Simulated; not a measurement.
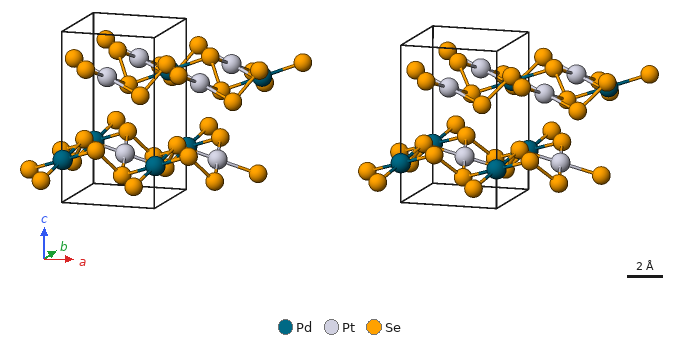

Two geometries of crystalline PdPtSe4 (a generated structure, set up in P2_1), drawn at one scale. One is the start of a relaxation, the other its converged end. Style: ball-and-stick. Shown: the cell of the calculation, repeated 2 × 1 × 1 with one cell outlined, slightly off an axis.

Level of theory: DFT PBE, scalar-relativistic, plane waves, PAW. Set-up: plane-wave cutoff 420 eV; k-point mesh 6 × 6 × 4; occupations gaussian; smearing width 0.02 eV; no spin polarisation; cell and atoms relaxed; force threshold 0.01 eV/Å; at most 80 steps.

Q: Which of the two is the end point?

A: The right one is the relaxed one. The energy falls by 0.140 eV per cell of the calculation in 7 accepted moves (8 points after the start). Largest force component: 0.24 eV/Å at the start, 0.0015 eV/Å at the end. Pressure: 0.16 GPa at the start and 0.00 GPa at the end. At 1 point the geometry stayed and the basis and grid were re-selected for the new cell (energy shift of 1.1 meV per cell of the calculation at most each time). The largest moves relative to the cell, 0.12 Å, are those of Se atoms. Largest moves by element: Se 0.12 Å, Pt 0.06 Å, Pd 0.06 Å. The drawn cell changes as follows: a 5.572 → 5.758 Å (+3.3 %), b 5.871 → 5.919 Å (+0.8 %), c 9.960 → 9.171 Å (−7.9 %), β 90.1° → 90.0°; the volume changes by −4.1 %. Some distances before and after: Pd–Se 2.470 → 2.456 Å, Se–Se 2.420 → 2.432 Å, Pt–Se 2.434 → 2.445 Å, Se–Se 2.443 → 2.433 Å. Among the angles between lasting bonds that change: Pt–Se–Se 92.4° → 97.7°, Pd–Se–Se 91.5° → 96.7°, Pt–Se–Se 92.5° → 97.7°. The space group stays P2_1 (No. 4). Cost: 7.4 min on 4 threads of Intel(R) Xeon(R) Platinum 8375C CPU @ 2.90GHz (Ice Lake), with other jobs on the host, peak memory 2.1 GiB.

Limits of the set-up: layers or molecules are held without a dispersion correction, so their spacing is unreliable.
